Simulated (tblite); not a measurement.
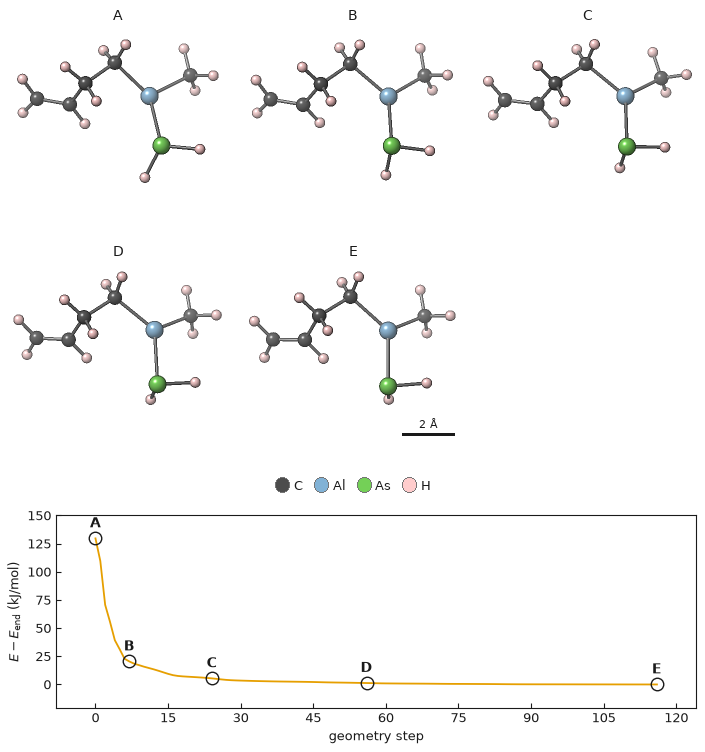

Frames of a relaxation of C5H12AlAs, marked on the history of the run. Style: ball-and-stick. Shown at a tilt.

Method: GFN2-xTB geometry optimisation, gas phase in tblite. 

**Describe the path.**

The atom that moves furthest after the best rigid fit is an H atom (0.97 Å). Largest moves by element: H 0.97 Å, Al 0.43 Å, As 0.37 Å, C 0.19 Å. Some distances before and after: As–H 1.552 → 1.518 Å, Al–As 2.458 → 2.424 Å, C–H 1.109 → 1.078 Å, C–H 1.122 → 1.096 Å. Among the angles between lasting bonds that change: Al–As–H 113.1° → 84.6°, H–As–H 115.2° → 88.3°, Al–As–H 107.2° → 82.9°. After 116 geometry steps the energy has fallen by 129.7 kJ/mol. Cost: 1.8 s on 1 thread of Arm Neoverse N1, with other jobs on the host. From step 0 to 7: As and H atoms move most (0.33 Å), energy −109.3 kJ/mol. From step 7 to 24: an H atom moves most (0.36 Å), energy −15.0 kJ/mol. From step 24 to 56: an H atom moves most (0.32 Å), energy −4.15 kJ/mol. From step 56 to 116: As and H atoms move most (0.23 Å), energy −1.27 kJ/mol.

```
step  E − E(0), kJ/mol
   0              0.00
   1            -20.09
   2            -58.99
   3            -74.05
   4            -90.40
   5            -98.41
   6           -106.81
   7           -109.28
   8           -111.22
   9           -112.52
  10           -113.87
  16           -121.41
  21           -123.27
  27           -125.61
  32           -126.49
  38           -127.05
  43           -127.35
  49           -127.91
  55           -128.33
  60           -128.74
  66           -128.92
  71           -129.08
  77           -129.22
  83           -129.37
  88           -129.52
  94           -129.56
  99           -129.59
 105           -129.63
 110           -129.66
 116           -129.68
```
